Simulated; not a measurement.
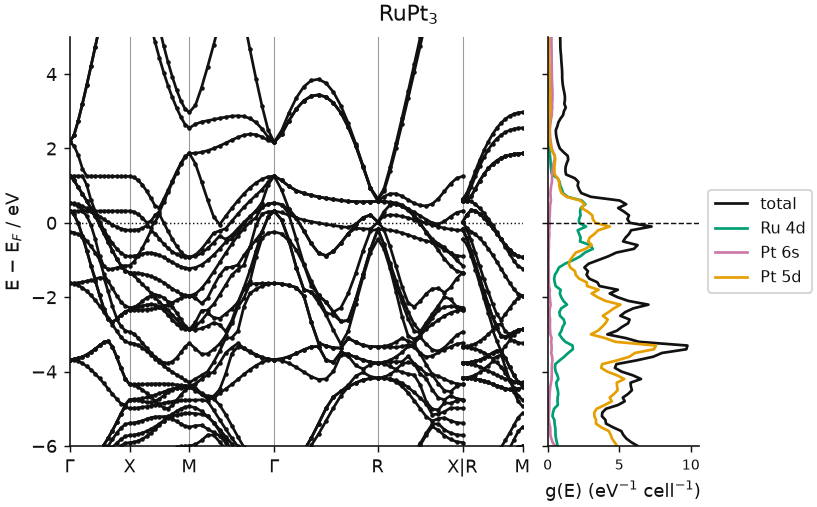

Band structure and density of states. Energies are counted from the Fermi level. The partial curves are projected on Löwdin-orthogonalised atomic shells.

System: RuPt3, space group Pm-3m (No. 221), 4 atoms in the cell.

Space group Pm-3m (No. 221). a = 3.929 Å, b = 3.929 Å, c = 3.929 Å, α = 90.00°, β = 90.00°, γ = 90.00°
```json
{"atom": "Ru", "site": "1b", "symmetry": "m-3m", "x": "0.5000", "y": "0.5000", "z": "0.5000"}
{"atom": "Pt", "site": "3d", "symmetry": "4/mm.m", "x": "0.0000", "y": "0.0000", "z": "0.5000"}
```

Method: DFT r2SCAN, scalar-relativistic, plane waves, PAW, spin-polarised, 12×12×12 k mesh, 500 eV cutoff.

Question: Metal, semiconductor or insulator?

Answer: A metal: bands cross the Fermi level along this path.

Question: What is the density of states at the Fermi level?

Answer: The density of states at the Fermi level is about 6 per eV and cell (mean within 0.25 eV), or 1.5 per atom.

Question: Where is the centre of the Ru 4d band?

Answer: Over the range shown, the centre of the Ru 4d weight lies 1.3 eV below the Fermi level, and about 70 % of the shell is filled.

Question: Which levels at Γ lie nearest to the Fermi level?

Answer: At Γ the nearest levels lie 0.24 eV below and 0.32 eV above the Fermi level.

Question: Where is the tallest peak in the window, and which states make it?

Answer: The tallest peak in the window is at −3.3 eV; by projected weight it is Pt 5d (75 %) and Ru 4d (20 %).

The run may have settled in a state above the lowest, so this need not be the ground state. The structure is an invented one, so it need not be a known or stable phase. Some starting moments didn't survive the run. The cell is at −6 GPa in this functional. Spin-orbit coupling is left out, which matters for Pt.

Time and hardware: the r2SCAN single point behind this (4 atoms in its input) took 3.8 min on one thread of Intel Xeon 6975P-C (Granite Rapids), with a peak memory of 1.8 GiB. The command was `dft run input.yaml --threads 1 --pin off --max-ram 2560MiB --backend cpu --events-out ev --progress --plain --runs-dir out`. The host was shared with other jobs. The program was a development build.
